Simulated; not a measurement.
# Simulated STM of Cr monolayer on Co(0001), started antiferromagnetic, part 2 of 3

Aim: Tersoff-Hamann images and vacuum spectra of Cr monolayer on Co(0001), started antiferromagnetic.

Plane-wave DFT, PBE, built-in PAW (the session's first sound run).

So far, work function, upper face (eV): step 2 (relaxing the slab) 5.26.

## Step 3: Band densities for the images

This step: plane-wave DFT, PBE, built-in PAW; Tersoff-Hamann images.

In the Tersoff-Hamann model the current follows the density of the states between the Fermi level and the bias, at the tip's place. That density is a faint tail, so the mesh is dense, empty bands are added and converged tightly, and narrow windows give the spectrum.

input.yaml reads:

```yaml
crystal:
  lattice:
    - [5.02, 0.0, 0.0]
    - [1.255, 2.1737237635, 0.0]
    - [0.0, 0.0, 25.14244]
  atoms:
    - { symbol: Co, position: [0.0, 0.0, 0.3380737908], spin: 1.7 }
    - { symbol: Co, position: [0.5, 0.0, 0.3380737908], spin: 1.7 }
    - { symbol: Co, position: [0.33333333, 0.66666667, 0.4190368954], spin: 1.7 }
    - { symbol: Co, position: [0.83333333, 0.66666667, 0.4190368954], spin: 1.7 }
    - { symbol: Co, position: [-0.0004570973, 0.0007598931, 0.4987012733], spin: 1.7 }
    - { symbol: Co, position: [0.4994752232, 0.0008274502, 0.4986998253], spin: 1.7 }
    - { symbol: Co, position: [0.3331153661, 0.6671443931, 0.5796328476], spin: 1.7 }
    - { symbol: Co, position: [0.8330558735, 0.66720409, 0.5796314001], spin: 1.7 }
    - { symbol: Cr, position: [-0.0002289544, 0.0004936715, 0.6566289574], spin: 3.0 }
    - { symbol: Cr, position: [0.4997746418, 0.000482718, 0.6566378475], spin: -3.0 }
magnetization:
  spin_polarized: true
kpoints:
  mp_grid: { grid: [18, 30, 1] }
hamiltonian:
  xc: pbe
scf:
  occupations: { method: fermi_dirac, width: 0.05 }
  convergence: { dr2_threshold: 1.0e-09 }
  n_extra_bands: 22
efield:
  axis: 3
  dipole_correction: true
  ramp_position: 0.97
  ramp_width: 0.06
output:
  band_densities:
    - { e_range: [-0.1, 0] }
    - { e_range: [-0.5, 0] }
    - { e_range: [-1.0, 0] }
    - { e_range: [0, 0.1] }
    - { e_range: [0, 0.5] }
    - { e_range: [0, 1.0] }
    - { e_range: [-2.0, -1.8] }
    - { e_range: [-1.8, -1.6] }
    - { e_range: [-1.6, -1.4] }
    - { e_range: [-1.4, -1.2] }
    - { e_range: [-1.2, -1.0] }
    - { e_range: [-1.0, -0.8] }
    - { e_range: [-0.8, -0.6] }
    - { e_range: [-0.6, -0.4] }
    - { e_range: [-0.4, -0.2] }
    - { e_range: [-0.2, 0.0] }
    - { e_range: [0.0, 0.2] }
    - { e_range: [0.2, 0.4] }
    - { e_range: [0.4, 0.6] }
    - { e_range: [0.6, 0.8] }
    - { e_range: [0.8, 1.0] }
    - { e_range: [1.0, 1.2] }
    - { e_range: [1.2, 1.4] }
    - { e_range: [1.4, 1.6] }
    - { e_range: [1.6, 1.8] }
    - { e_range: [1.8, 2.0] }
  band_residual_tolerance: 0.0001
  dos: { projected: true, e_range: [-5, 4] }
  write_potential: true
  write_density: true
  volumetric_format: npy
```

Launch:

```sh
$ dft run input.yaml --threads 4 --pin off --max-ram 12288MiB --backend cpu --events-out ev --progress --plain --runs-dir out
```

Numbers of over 12 decimals in the logs are rounded to 6 here.

Log:

```text
Warning: the band count 104 (scf.n_extra_bands) hosts the net moment |M| = 13.6000 μB (N_el = 164) but caps the reachable moment at 2·n_bands − N_el = 44.0000 μB, below the 111 bands that the automatic rule leaves for it — a moment growing past the seed, or the majority channel's smearing tail, pins there with fewer empty majority states than that count leaves; raise or omit scf.n_extra_bands unless the cap is intended
[...]
Crystal: 10 atoms, lattice volume = 274.357 Å³
Basis set: ecut = 420 eV, 5391 PW (Γ)
Bands: 104, of which v1, the nominal top of the filled ones, is band 82 counted from 1 (81 counted from 0)
Symmetry: 1 space group operations
k-points: 272 of 540 (time reversal used)
[...]
Starting moments: Σ|m| = 19.6 μB on 10 of 10 sites
[...]
SCF iter   1: F=—  HF=-47761.012569 eV  |F-HF|=—  |Δ(HF+E_count)|=         —  Δρ=7.50e-2 (↑7.36e-2 ↓7.50e-2)  dr2=4.64e1  dr2_m=9.29e0  M=11.755 μB ∫|m|=14.090 μB  β_m=1.00  ethr=3.10e-3  p=0.000 e·Å  D=1.20e-6 V/Å  ΔV_dip=-0.00 eV  dr2_dipole=5.55e0  V_vac-E_F(+/−)=7.21/7.21 eV  ⟨swp⟩=8.8  Hψ=264754  notcnv=0  defer=984
[...]
SCF iter  27: F=-47760.628335 eV  HF=-47760.628335 eV  |F-HF|=7.06e-10  |Δ(HF+E_count)|=  1.24e-10  Δρ=2.78e-7 (↑1.03e-7 ↓2.78e-7)  dr2=4.85e-10  dr2_m=2.71e-11  M=11.070 μB ∫|m|=13.555 μB  ethr=1.00e-12  p=-0.018 e·Å  D=-1.21e-2 V/Å  ΔV_dip=0.30 eV  dr2_dipole=7.56e-11  V_vac-E_F(+/−)=5.29/4.98 eV  ⟨swp⟩=14.6  Hψ=216777  notcnv=0
SCF 1 converged in 27 iterations: F = -47760.628335 eV  dr2 = 4.85e-10
[...]
solved again in the potential of the output density, not every published eigenvalue holds within its bar: in spin ↑, 1246 eigenvalues moved, the lowest at band 4; the one that moved furthest (k=15, band 4), published at -91.411 eV, moved by -0.00017 eV, against a bar of 0.00014 eV; in spin ↓, 1741 eigenvalues moved, the lowest at band 6; the one that moved furthest (k=15, band 6), published at -89.230 eV, moved by -0 [...]
WARN: The input density's exchange-correlation potential varies sharply where the density is thin. Do not read a vacuum level from v_tot or v_xc, or from such a field of the output density. On a cell that repeats whose density bears no net charge and no dipole along the vacuum's axis use v_es (v_loc + v_h of the components); under efield.dipole_correction with no amplitude use v_es + v_field, which holds any external [...]
NSCF: frozen V_eff on 195 k-points
efield: sawtooth ramp at fractional position 0.9700 (kept from the solve that this one continues, or follows in the run), width 0.0600; the density the first Hamiltonian is built on has a dipole p = -0.018 e·Å; the dipole correction subtracts the counter field D = -1.21e-2 V/Å, which shifts the + side's vacuum level by +0.30 eV against the − side's; the planar-averaged density in the ramp window peaks in size at 1.1e-5 e/Å³
SCF converged after 27 iterations
Magnetization: 11.0700 μB (87.5350 up, 76.4650 down)
Absolute magnetization: 13.5587 μB (∫|ρ↑−ρ↓|, with the PAW one-centre terms)
[...]
Per-site moments (μB) at R_I (Å): [(1.811431, 1.030734), (1.811432, 1.030734), (1.735380, 1.019344), (1.735437, 1.019391), (1.659022, 1.019391), (1.658890, 1.019344), (0.892120, 0.997514), (0.892170, 0.997532), (-0.281763, 0.997514), (-0.283398, 0.997532)]
Free energy (F): -47760.628335 eV
[...]
Internal energy: -47760.532461 eV  (E = F + TS)
E sigma→0 (E₀):  -47760.580398 eV
Entropy (-TS):   -0.095874 eV (-9.587 meV/atom)
Fermi energy:    4.566567 eV
Dipole field:    D = -0.012069 V/Å  (p = -0.018299 e·Å, saw-weighted, corrected)
Work function:   Φ+ = 5.2872 eV   Φ− = 4.9838 eV
[...]
--- Band table (eV; the first three rows and the last of 544) ---
  k-point 0 ↑: bands = [... 78 lower, 3.5096, 3.6331, 3.6365, 3.6504, 3.8310, 3.9254, 4.0066, 4.0581, ... 18 higher]
  k-point 1 ↑: bands = [... 78 lower, 3.5279, 3.6385, 3.6412, 3.6908, 3.7784, 3.8588, 3.9641, 4.0808, ... 18 higher]
  k-point 2 ↑: bands = [... 78 lower, 3.4930, 3.6117, 3.6333, 3.6523, 3.6879, 3.8673, 3.8962, 4.0566, ... 18 higher]
  k-point 271 ↓: bands = [... 78 lower, 5.0253, 5.0253, 5.2236, 5.2239, 5.5356, 5.5358, 5.7030, 5.7032, ... 18 higher]
--- Band densities, each state counted as filled ---
  window                                       electrons  max residual (eV)  cut levels
  e_range: [-0.1, 0]                 0.266667 + 0.914815             3.9e-6           0
  e_range: [-0.5, 0]                 2.240741 + 3.855556             3.9e-6           0
  e_range: [-1, 0]                  8.172222 + 11.761111             3.9e-6           1
  e_range: [0, 0.1]                  0.307407 + 0.970370             4.8e-6           0
  e_range: [0, 0.5]                  1.874074 + 4.125926             4.7e-5           0
  e_range: [0, 1]                    3.622222 + 9.996296             4.9e-5           0
  e_range: [-2, -1.8]                1.853704 + 1.000000             2.8e-6           0
  e_range: [-1.8, -1.6]              1.996296 + 1.100000             2.9e-6           0
  e_range: [-1.6, -1.4]              2.288889 + 1.924074             2.9e-6           0
  e_range: [-1.4, -1.2]              2.472222 + 2.283333             2.7e-6           0
  e_range: [-1.2, -1]                2.550000 + 2.100000             2.8e-6           1
  e_range: [-1, -0.8]                2.953704 + 3.648148             2.9e-6           1
  e_range: [-0.8, -0.6]              2.166667 + 2.694444             2.9e-6           0
  e_range: [-0.6, -0.4]              1.711111 + 2.353704             2.9e-6           0
  e_range: [-0.4, -0.2]              0.866667 + 1.233333             2.9e-6           0
  e_range: [-0.2, 0]                 0.474074 + 1.831481             3.9e-6           0
  e_range: [0, 0.2]                  0.620370 + 1.664815             8.1e-6           0
  e_range: [0.2, 0.4]                0.853704 + 1.379630             1.0e-5           0
  e_range: [0.4, 0.6]                0.814815 + 2.037037             4.7e-5           0
  e_range: [0.6, 0.8]                0.711111 + 2.287037             4.9e-5           0
  e_range: [0.8, 1]                  0.622222 + 2.627778             4.9e-5           0
  e_range: [1, 1.2]                  0.790741 + 3.227778             4.9e-5           0
  e_range: [1.2, 1.4]                1.072222 + 1.962963             4.5e-5           0
  e_range: [1.4, 1.6]                0.603704 + 1.194444             4.4e-5           0
  e_range: [1.6, 1.8]                0.927778 + 0.605556             4.3e-5           0
  e_range: [1.8, 2]                  0.381481 + 0.425926             3.1e-5           0
```

Run time: 36 min. Hardware: 4 threads of Arm Neoverse V1, shared host; peak memory 8.4 GiB.

Reading the cycles: dr2 is the Hartree energy of the density residual (eV), the measure of convergence; HF is the Harris–Foulkes estimate of the energy, which meets the free energy F at convergence.

Numbers from this step:

```yaml
energy_at_zero_smearing: -47760.5804 eV
total_moment: 11.07 μB
work_function_upper_face: 5.287 eV
work_function_lower_face: 4.984 eV
dipole_along_the_normal: -0.01830 e·Å
decay_constant_at_minus_0p1_v: 1.200 Å⁻¹
decay_constant_at_minus_0p5_v: 1.186 Å⁻¹
decay_constant_at_minus_1_v: 1.212 Å⁻¹
decay_constant_at_plus_0p1_v: 1.191 Å⁻¹
decay_constant_at_plus_0p5_v: 1.199 Å⁻¹
decay_constant_at_plus_1_v: 1.217 Å⁻¹
step_between_the_vacuum_levels: 0.3035 eV
```

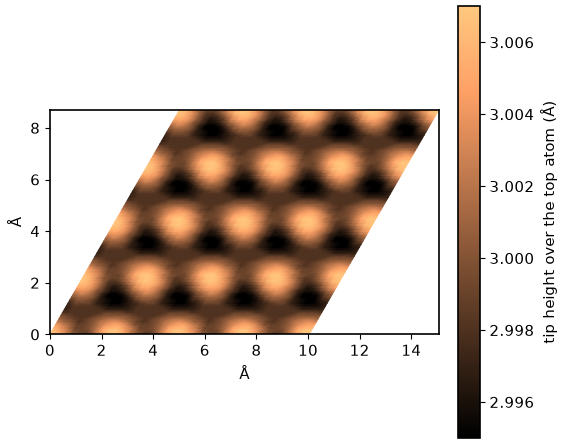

Tip height over the top atom over a1 and a2. Constant current at the density 8.705e-05 e/Å^3, sample bias +0.1 V. The cell is repeated, with its origin at the lower left corner.

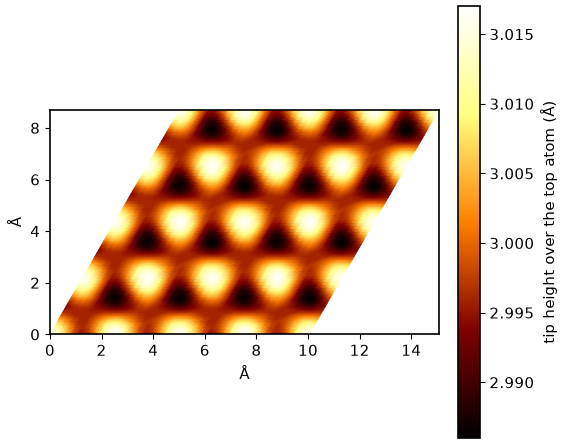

Tip height over the top atom over a1 and a2. Constant current at the density 2.774e-04 e/Å^3, sample bias +0.5 V, tip polarisation 0.4 along the up spin. The cell is repeated, with its origin at the lower left corner.

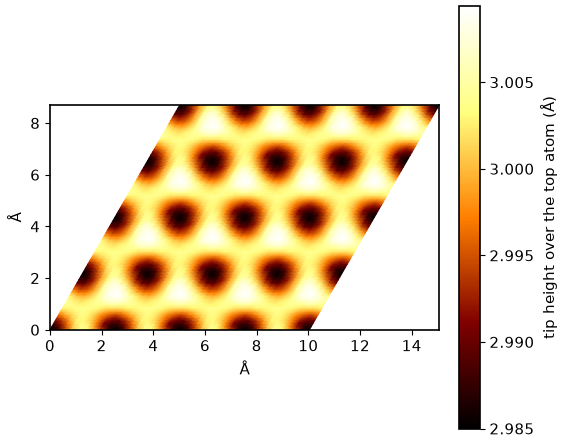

Tip height over the top atom over a1 and a2. Constant current at the density 1.152e-03 e/Å^3, sample bias -1 V. The cell is repeated, with its origin at the lower left corner.

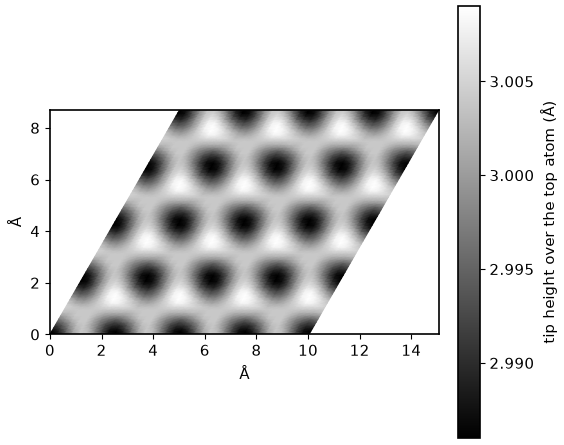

Tip height over the top atom over a1 and a2. Constant current at the density 1.223e-03 e/Å^3, sample bias -1 V, tip polarisation 0.4 along the up spin. The cell is repeated, with its origin at the lower left corner.

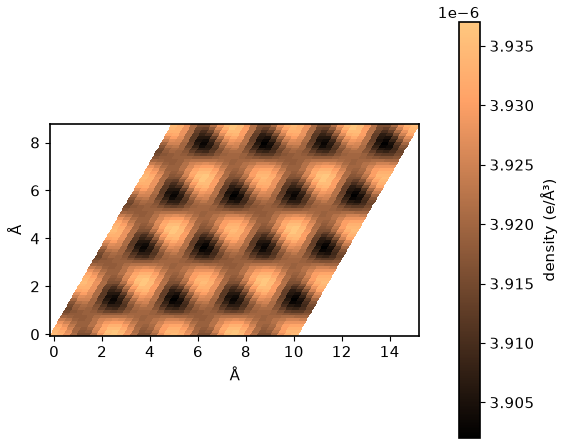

Density over a1 and a2. Constant height 5 Å over the top atom, sample bias +1 V. The cell is repeated, with its origin at the lower left corner.

Table of local density of states 4 A over the top atom by energy, zero at the Fermi level; values in e/(Å³ eV):

```
energy (eV)  mean over the cell  over the first top atom  over the second top atom  over Cr (atom 9)  over Co (atom 7)
      -1.90              3.5e-6                   3.5e-6                    3.5e-6            3.5e-6            3.6e-6
      -1.70              8.8e-6                   8.5e-6                    8.5e-6            8.5e-6            8.9e-6
      -1.50              1.8e-5                   1.7e-5                    1.7e-5            1.7e-5            1.8e-5
      -1.30              1.2e-5                   1.1e-5                    1.1e-5            1.1e-5            1.2e-5
      -1.10              1.4e-5                   1.4e-5                    1.4e-5            1.4e-5            1.4e-5
      -0.90              1.8e-5                   1.7e-5                    1.7e-5            1.7e-5            1.8e-5
      -0.70              4.3e-5                   4.2e-5                    4.2e-5            4.2e-5            4.4e-5
      -0.50              1.2e-4                   1.2e-4                    1.2e-4            1.2e-4            1.3e-4
      -0.30              2.5e-4                   2.5e-4                    2.5e-4            2.5e-4            2.5e-4
      -0.10              9.4e-5                   9.4e-5                    9.4e-5            9.4e-5            9.4e-5
      -0.05              9.5e-5                   9.5e-5                    9.5e-5            9.5e-5            9.5e-5
       0.05              8.4e-5                   8.4e-5                    8.4e-5            8.4e-5            8.4e-5
       0.10              7.1e-5                   7.1e-5                    7.1e-5            7.1e-5            7.0e-5
       0.30              5.2e-5                   5.2e-5                    5.3e-5            5.2e-5            5.2e-5
       0.50              4.2e-5                   4.3e-5                    4.3e-5            4.3e-5            4.2e-5
       0.70              3.4e-5                   3.5e-5                    3.5e-5            3.5e-5            3.3e-5
       0.90              3.0e-5                   3.1e-5                    3.1e-5            3.1e-5            2.8e-5
       1.10              2.7e-5                   3.0e-5                    3.0e-5            3.0e-5            2.6e-5
       1.30              2.6e-5                   2.9e-5                    2.9e-5            2.9e-5            2.4e-5
       1.50              2.4e-5                   2.4e-5                    2.4e-5            2.4e-5            2.4e-5
       1.70              5.0e-5                   5.1e-5                    5.1e-5            5.1e-5            5.0e-5
       1.90              8.0e-5                   8.1e-5                    8.1e-5            8.1e-5            8.0e-5
```

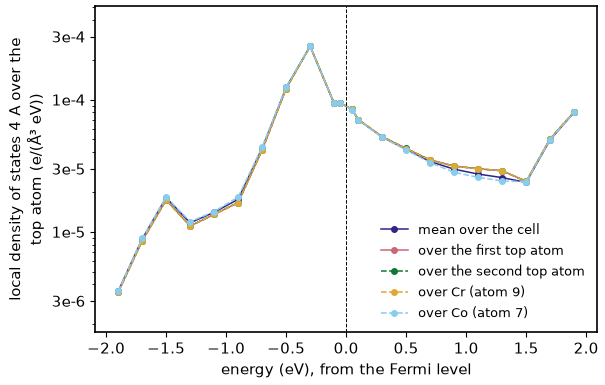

Local density of states 4 A over the top atom against energy.

Table of spin polarisation of the vacuum states at 4 A by energy, zero at the Fermi level:

```
energy (eV)  mean over the cell  over the first top atom  over the second top atom  over Cr (atom 9)  over Co (atom 7)
      -1.90              -0.599                   -0.614                    -0.614            -0.614            -0.597
      -1.70              -0.394                   -0.405                    -0.404            -0.405            -0.391
      -1.50              0.0802                   0.0750                    0.0752            0.0750            0.0865
      -1.30              -0.326                   -0.346                    -0.347            -0.346            -0.309
      -1.10              -0.410                   -0.419                    -0.419            -0.419            -0.407
      -0.90              -0.246                   -0.240                    -0.240            -0.240            -0.249
      -0.70             -0.0429                  -0.0524                   -0.0530           -0.0524           -0.0385
      -0.50               0.566                    0.567                     0.567             0.567             0.564
      -0.30               0.187                    0.187                     0.187             0.187             0.187
      -0.10              -0.313                   -0.309                    -0.309            -0.309            -0.315
      -0.05              -0.427                   -0.423                    -0.424            -0.423            -0.429
       0.05              -0.547                   -0.542                    -0.544            -0.542            -0.550
       0.10              -0.529                   -0.524                    -0.525            -0.524            -0.532
       0.30             -0.0373                  -0.0313                   -0.0307           -0.0313           -0.0413
       0.50              0.0411                   0.0449                    0.0448            0.0449            0.0412
       0.70              -0.122                   -0.119                    -0.118            -0.119            -0.122
       0.90              0.0223                   0.0163                    0.0174            0.0163            0.0244
       1.10              0.0471                   0.0528                    0.0540            0.0528            0.0380
       1.30              -0.113                   -0.137                    -0.136            -0.137           -0.0982
       1.50             -0.0977                   -0.100                   -0.0990            -0.100           -0.0901
       1.70              -0.223                   -0.215                    -0.215            -0.215            -0.221
       1.90              -0.145                   -0.143                    -0.143            -0.143            -0.143
```

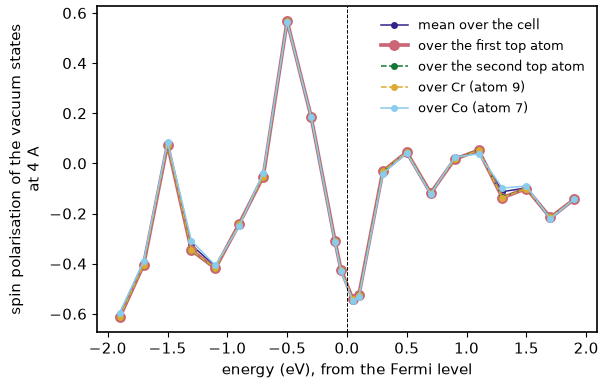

Spin polarisation of the vacuum states at 4 A, plotted against energy.

States from -0.1 to 0 eV. The planar mean of the window's density by height over the top atom:

```
height over the top atom (Å)  planar mean of the window's density (e/Å³)
                        1.50                                     0.00219
                        1.75                                     0.00142
                        2.00                                      8.7e-4
                        2.25                                      5.2e-4
                        2.50                                      3.0e-4
                        2.75                                      1.7e-4
                        3.00                                      9.9e-5
                        3.25                                      5.6e-5
                        3.50                                      3.1e-5
                        3.75                                      1.7e-5
                        4.00                                      9.5e-6
                        4.25                                      5.2e-6
                        4.50                                      2.8e-6
                        4.75                                      1.5e-6
                        5.00                                      8.2e-7
                        5.25                                      4.4e-7
                        5.50                                      2.4e-7
                        5.75                                      1.3e-7
                        6.00                                      6.8e-8
                        6.25                                      3.6e-8
                        6.50                                      1.9e-8
                        6.75                                      1.0e-8
                        7.00                                      5.5e-9
```

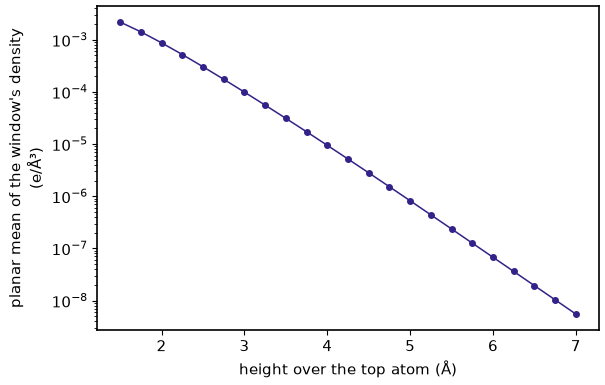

Planar mean of the window's density against height over the top atom.

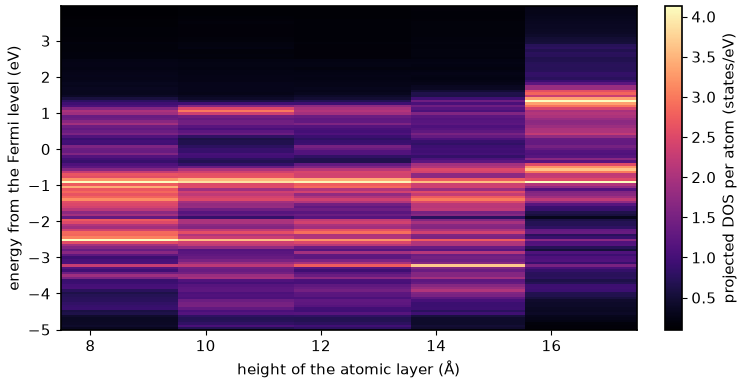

Projected DOS per atom over height of the atomic layer and energy from the Fermi level. Layers: Co2 Co2 Co2 Co2 Cr2 from below.

Site moment by atom:

```
atom  site moment (μB)
 Co1              1.81
 Co2              1.81
 Co3              1.74
 Co4              1.74
 Co5              1.66
 Co6              1.66
 Co7              0.89
 Co8              0.89
 Cr9             -0.28
Cr10             -0.28
```

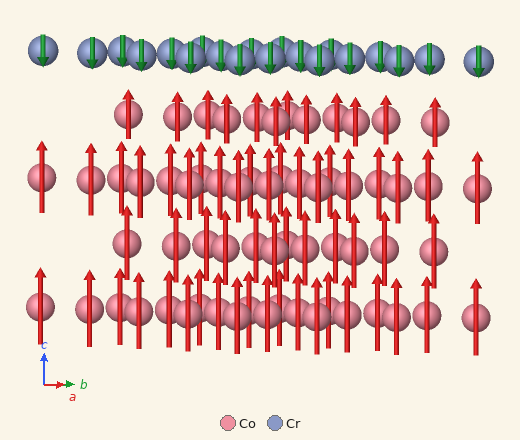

Site moment as arrows, the longest 1.81 μB. Up and down stand for the sign. Arrows give size and sign along the axis of quantisation, drawn up and down the page. Each arrow also spans its atom, so small moments look longer than they are. The two directions have two colours. 2×3×1 cells are drawn. Some periodic images of atoms are drawn too.

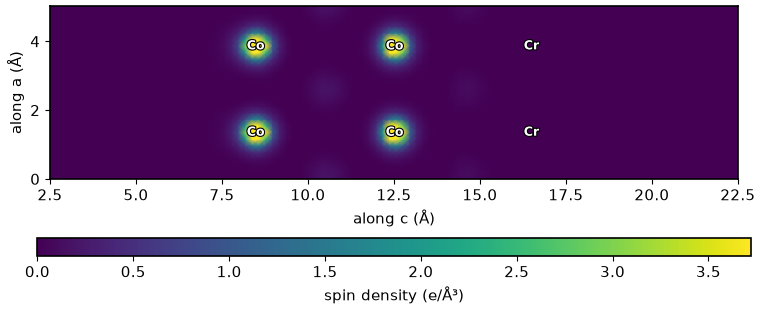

Spin density in the ca plane at fractional y = 0.000, with atoms of Co and Cr within 0.2 Å of it. The map starts off the cell's origin, so that atoms lie inside it. The far vacuum is left out of the map.

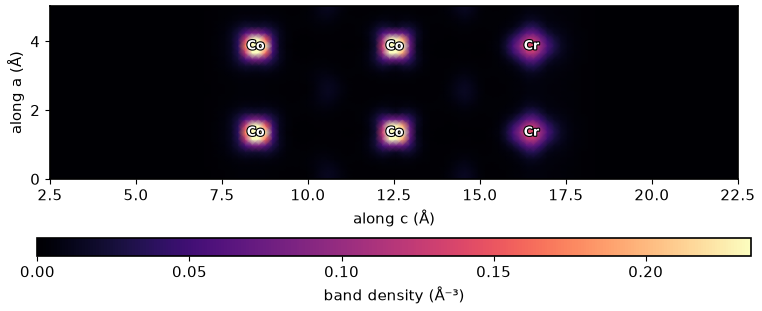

Band density in the ca plane at fractional y = 0.000, with atoms of Co and Cr within 0.2 Å of it. The map starts off the cell's origin, so that atoms lie inside it. The far vacuum is left out of the map.

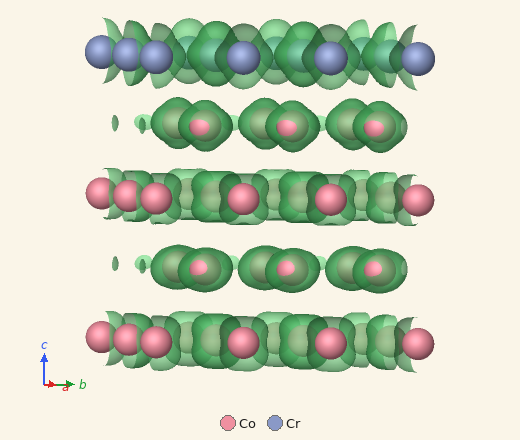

Surface of band density = 0.011 Å⁻³, which holds about 70 % of the integral of its size. 1×3×1 cells are drawn.

(Part 2 of 3 ends here.)

[Logs are printed without paths, hosts, clocks, repeated set-up lines and the standing remarks that a program may print on its own settings, such as how far it seeks lower states.]

[Hosts, paths, dates, database ids (printed as entryN), source tags and the programs' standing remarks are cut or masked in the printed files.]
